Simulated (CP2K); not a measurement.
# N 1s spectrum of 1,2-azaborine

The N K edge of one free molecule of 1,2-azaborine (C₄H₆BN), computed by linear-response time-dependent DFT in CP2K (PBE with 45 % exact exchange, aug-cc-pVDZ basis) at a relaxed geometry; the core level is corrected by the GW2X method. Each line is drawn as a Gaussian of 0.5 eV full width. The dashed line marks the ionisation threshold.

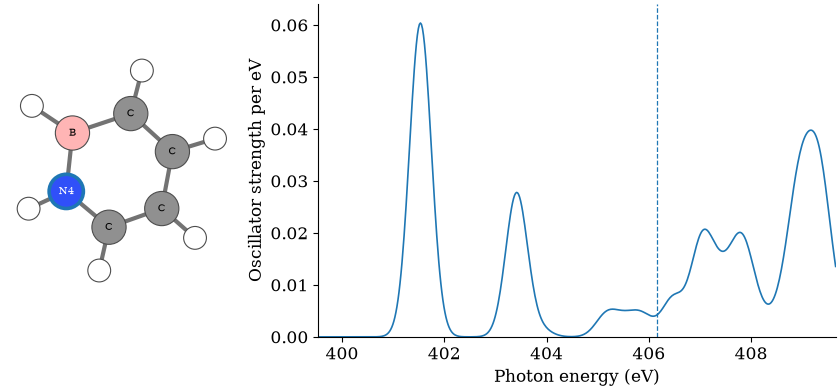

The first maximum lies at 401.5 eV, 4.6 eV below the threshold at 406.2 eV. N 1s lines computed in this way usually lie within about 1 eV of measured ones; vibrations are left out. Above the threshold the continuum is cut into single lines by the finite basis, so their positions mean little.

Cost of the run (CP2K, core-level spectrum, PBEh(45%), all-electron, C4H6BN, 12 atoms, basis aug-cc-pVDZ): 29 s of wall time on 2 threads of Arm Neoverse V1, shared host.
